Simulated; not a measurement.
# Calculations on GeH$_{5}$Br

Part 1: Relaxation

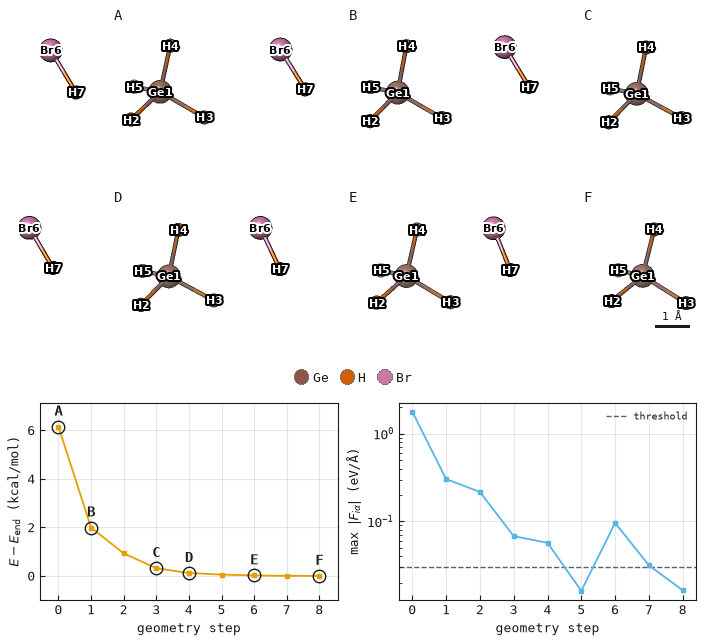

Frames of a relaxation of GeH₅Br, marked on the history of the run. A ball-and-stick model, seen at a tilt.

The run was meant to prepare an end point of a later path (reaction) calculation, from a guessed geometry; whether the relaxed structure still is that end point isn't judged here.

Computed with RHF/def2-mTZVP.

The input:
```yaml
crystal:
  periodic: [false, false, false]
  atoms:
    - { symbol: Ge, position_ang: [0.222283, 0.0, -0.091514] }
    - { symbol: H, position_ang: [0.121778, 0.0, 1.450722] }
    - { symbol: H, position_ang: [1.706519, 0.0, -0.480234] }
    - { symbol: H, position_ang: [-0.457338, 1.257511, -0.631924] }
    - { symbol: H, position_ang: [-0.457338, -1.257511, -0.631924] }
    - { symbol: Br, position_ang: [-3.018444, 0.0, 1.503048] }
    - { symbol: H, position_ang: [-1.638859, 0.0, 2.076826] }
basis:
  gaussian: { orbitals: def2-mTZVP }
hamiltonian:
  xc: hf
relax:
  f_tol: 0.03
  max_steps: 50
output:
  orbitals: {}
```

Launched with:
```bash
dft run input.yaml --threads 1 --pin off --max-ram 2048MiB --backend cpu --events-out ev --progress --plain --runs-dir out
```

What happens along the run?

The atom that moves furthest after the best rigid fit is H7 (1.18 Å). Largest moves by element: H 1.18 Å, Br 0.89 Å, Ge 0.41 Å. Among the contacts that change: Br6–H7 1.494 → 1.420 Å, Ge1–H2 1.546 → 1.536 Å. After 8 geometry steps the energy has fallen by 6.15 kcal/mol. Largest force component: 1.8 eV/Å at the start, 0.016 eV/Å at the end. The forces were under the threshold at step 5 (counted from 0), but the run went on from there. Cost: 7.2 s on 1 thread of AMD EPYC 9R45 96-Core Processor (Zen 5), on a shared host, peak memory 0.2 GiB. From step 0 to 1: H7 moves most (0.19 Å), energy −4.16 kcal/mol. From step 1 to 3: H7 moves most (0.37 Å), energy −1.67 kcal/mol. From step 3 to 4: H7 moves most (0.20 Å), energy −0.20 kcal/mol. From step 4 to 6: H7 moves most (0.29 Å), energy −0.10 kcal/mol. From step 6 to 8: H7 moves most (0.17 Å), energy −0.02 kcal/mol.

```csv
step,"E − E(0), kcal/mol","largest force component, eV/Å"
0,0.00,1.7736
1,-4.16,0.3038
2,-5.22,0.2167
3,-5.83,0.0681
4,-6.03,0.0572
5,-6.09,0.0162
6,-6.13,0.0963
7,-6.15,0.0317
8,-6.15,0.0165
```

Limits of the set-up: Hartree-Fock leaves out electron correlation.

Part 2: Relaxation

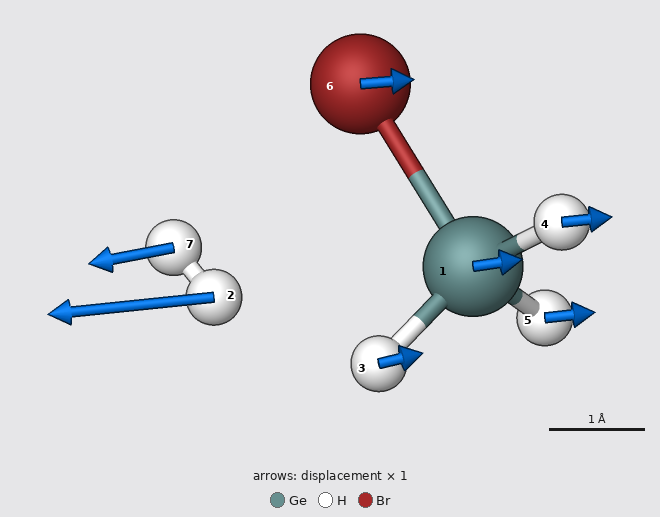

This is a relaxation of GeH$_{5}$Br. The starting structure is drawn; blue arrows show the displacements, at their true length. The two geometries are superimposed by the best rigid fit.

Style: ball-and-stick. Shown at a tilt.

The run was meant to prepare an end point of a later path (reaction) calculation, from a guessed geometry; whether the relaxed structure still is that end point isn't judged here.

Computed with an electronic-structure code, RHF/def2-mTZVP.

Input file:
```yaml
crystal:
  periodic: [false, false, false]
  atoms:
    - { symbol: Ge, position_ang: [-0.497976, 0.0, -0.458732] }
    - { symbol: H, position_ang: [0.163703, -1.1e-05, 2.229873] }
    - { symbol: H, position_ang: [0.726744, 1.0e-06, 0.436649] }
    - { symbol: H, position_ang: [-0.553322, 1.266789, -1.304133] }
    - { symbol: H, position_ang: [-0.55332, -1.266789, -1.304133] }
    - { symbol: Br, position_ang: [-2.451331, -1.0e-06, 0.895825] }
    - { symbol: H, position_ang: [-0.355898, 1.0e-05, 2.699652] }
basis:
  gaussian: { orbitals: def2-mTZVP }
hamiltonian:
  xc: hf
relax:
  f_tol: 0.03
  max_steps: 50
```

Run as
```bash
dft run input.yaml --threads 1 --pin off --max-ram 2048MiB --backend cpu --events-out ev --progress --plain --runs-dir out
```

Question: Atoms of which element are displaced furthest, and by how much?

Answer: Hydrogen: up to 1.78 Å, against 0.58 Å for bromine.

Question: What did the optimiser do to the structure, and how much energy did it gain?

Answer: After 22 accepted moves (24 points after the start) the energy has fallen by 9.06 kcal/mol. The largest force component goes from 1 to 0.0014 eV/Å. The line search rejected the trial steps at points 12, 14 of the run, counted from 0. The forces were under the threshold at step 11 (counted from 0), but the run went on from there. The atom that moves furthest after the best rigid fit is H2 (1.78 Å). By element the largest moves are H 1.78 Å, Br 0.58 Å, Ge 0.54 Å. Among the contacts that change: Ge1–Br6 2.377 → 2.327 Å, H2–H7 0.700 → 0.732 Å, Ge1–H3 1.517 → 1.526 Å.

Limits of the set-up: Hartree-Fock leaves out electron correlation.

Part 3: Path

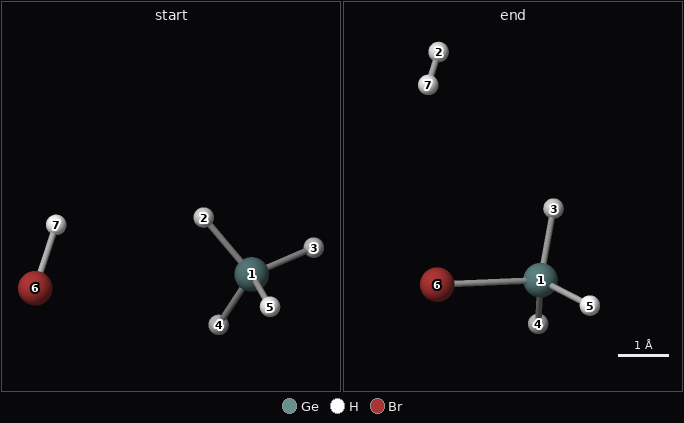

The two relaxed end points of a path for GeH5Br, made up at the start of GeH$_{4}$ and HBr. The picture is a ball-and-stick view, seen at a tilt.

Computed with an electronic-structure code, RHF/def2-mTZVP.

Set-up: 7 movable images; climbing image; force threshold 0.03 eV/Å; iteration limit 60.

Start:
```xyz
7

Ge    0.5474    0.0000   -0.3422
H     0.3392    0.0000    1.1794
H     2.0507    0.0000   -0.6497
H    -0.0999    1.2544   -0.9399
H    -0.0999   -1.2544   -0.9399
Br   -3.7169    0.0000    2.0449
H    -2.5420    0.0000    2.8424
```

End:
```xyz
7

Ge   -0.3482    0.0000   -0.9792
H    -0.1719    0.0000    4.1086
H     0.6250    0.0000    0.1960
H    -0.2098    1.2624   -1.8252
H    -0.2098   -1.2624   -1.8252
Br   -2.4992    0.0000   -0.0902
H    -0.7077    0.0000    3.6102
```

**What barrier does the band find between them, and by what path?**

Forward barrier 213.8 kJ/mol, backward barrier 276.3 kJ/mol, with image 4 at the top; the reaction energy is −62.5 kJ/mol. Breaking: Br6–H7 (1.42 → 2.08 at the top → 4.11 Å), Ge1–H2 (1.54 → 1.85 at the top → 5.09 Å). Forming: Ge1–Br6 (4.89 → 3.03 at the top → 2.33 Å), H2–H7 (3.33 → 0.82 at the top → 0.73 Å). The band is converged.

Energies of the converged images:

```tsv
image	path (Å)	E (kJ/mol)
0	0.00	0.0
1	0.78	0.9
2	1.56	8.8
3	2.34	64.4
4	3.11	213.8
5	4.14	68.1
6	5.16	-43.6
7	6.19	-61.4
8	7.21	-62.5
```

The geometry at the top of the path:

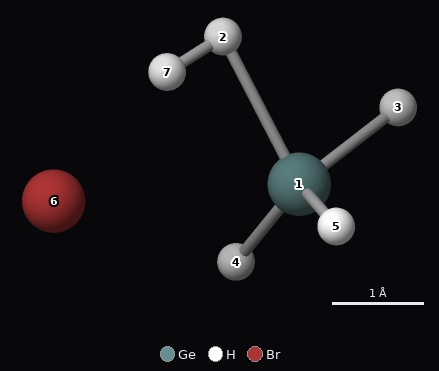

Limits of the set-up: the start holds two separate molecules, 3.3 Å apart at their closest, whose relative position is a soft coordinate and is computed without a dispersion correction; Hartree-Fock leaves out electron correlation.
